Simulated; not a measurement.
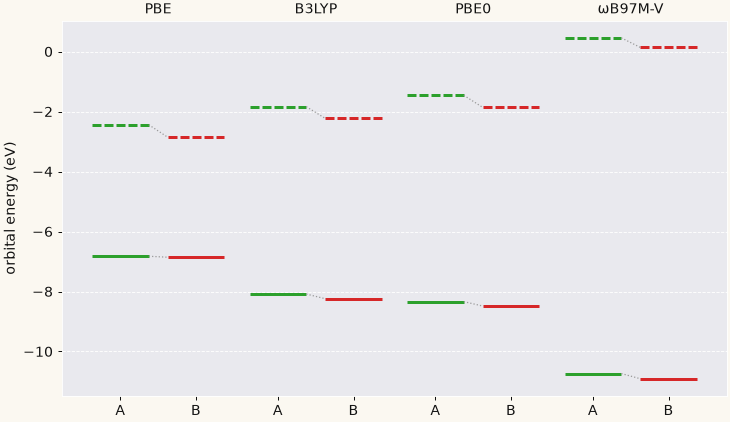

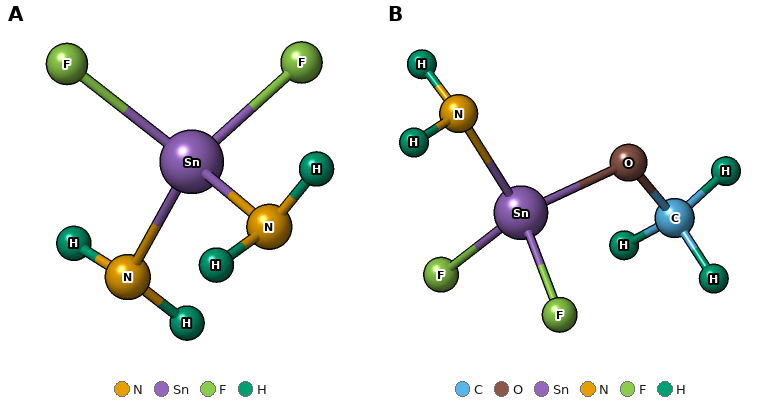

One change: A, SnN₂H₄F₂ (SMILES [NH2][Sn]([NH2])([F])[F]), becomes B, CH₅F₂NOSn (SMILES C[O][Sn]([NH2])([F])[F]). NH₂ on Sn is replaced by CH₃O (bound through O). HOMO (solid) and LUMO (dashed) computed in def2-TZVPP at PBE0-D4/def2-TZVP geometries, both minima by their frequencies, gas phase. Empty levels above zero depend strongly on the basis.

What does the change do to HOMO and LUMO?

Answer. PBE: the HOMO falls by 0.03 eV, the LUMO falls by 0.41 eV, and the separation goes from 4.38 to 4.00 eV. B3LYP: the HOMO falls by 0.16 eV, the LUMO falls by 0.39 eV, and the separation goes from 6.25 to 6.01 eV. PBE0: the HOMO falls by 0.15 eV, the LUMO falls by 0.40 eV, and the separation goes from 6.88 to 6.62 eV. ωB97M-V: the HOMO falls by 0.17 eV, the LUMO falls by 0.32 eV, and the separation goes from 11.19 to 11.05 eV.

Do the functionals agree on the effect?

Answer. They agree on the direction for both levels; the HOMO shift lies between −0.17 and −0.03 eV and the LUMO shift between −0.41 and −0.32 eV, while the separations themselves differ by up to 7.0 eV between functionals.

Caveats: core potentials past krypton; spin-orbit coupling is left out, and with Sn it can shift these values; one conformer of each flexible molecule.
